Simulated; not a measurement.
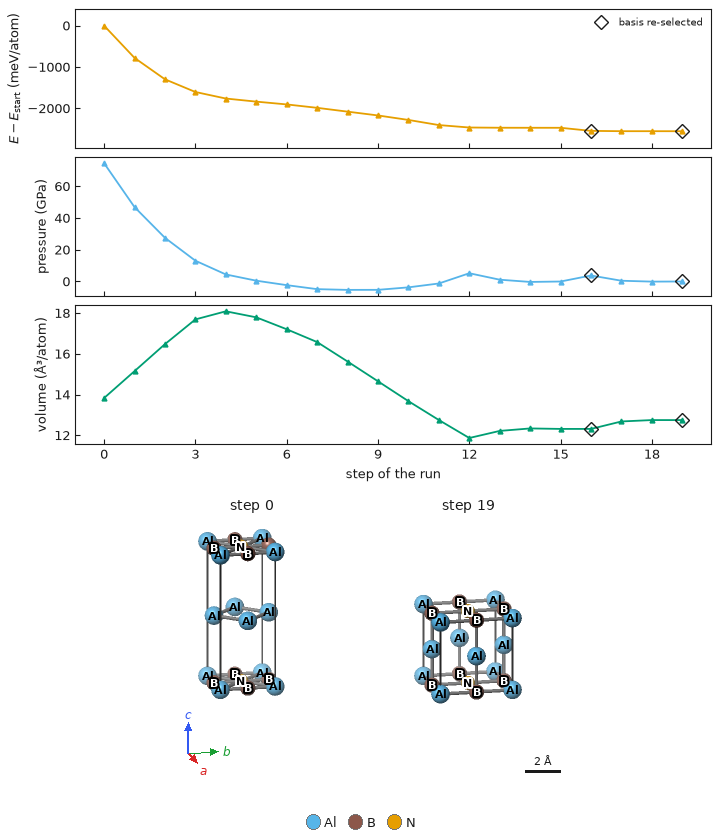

First and last geometry of a relaxation of a crystal of Al3B2N (a generated structure, set up in P4/mmm) (coarse preliminary run), with the history of the run. Style: ball-and-stick. Shown: the cell of the calculation, slightly off an axis.

Theory: DFT PBE, scalar-relativistic, plane waves, PAW. (plane-wave cutoff 420 eV; k-point mesh 6 × 6 × 2; occupations gaussian; smearing width 0.1 eV; no spin polarisation; cell and atoms relaxed; force threshold 0.04 eV/Å; at most 70 steps)

> What do the curves and the structures tell?

It converged. The energy falls by 2553 meV per atom in 17 accepted moves (19 points after the start). All forces vanish by symmetry, so only the cell relaxes. The pressure goes from 74.57 to −0.01 GPa. At 2 points the geometry stayed and the basis and grid were re-selected for the new cell (energy shift of 74.6 meV per atom at most each time). No atom moves by more than 0.005 Å relative to the cell. Cell: a = b 3.225 → 4.241 Å (+31.5 %), c 7.976 → 4.253 Å (−46.7 %). Volume −7.8 %. Near-neighbour distances that change, for instance: Al–B 3.988 → 2.127 Å, B–B 2.281 → 2.999 Å, Al–Al 2.281 → 2.999 Å, Al–N 2.281 → 2.999 Å. New near contacts form: Al–B (3.99 → 2.13 Å). Near contacts open: Al–Al (2.28 → 3.00 Å). The space group stays P4/mmm (No. 123). The run took 33 s on 1 thread of Arm Neoverse V2, with other jobs on the host, peak memory 0.33 GiB.

Limits of the set-up: the k-point mesh may be coarse for a cell with partly filled bands.
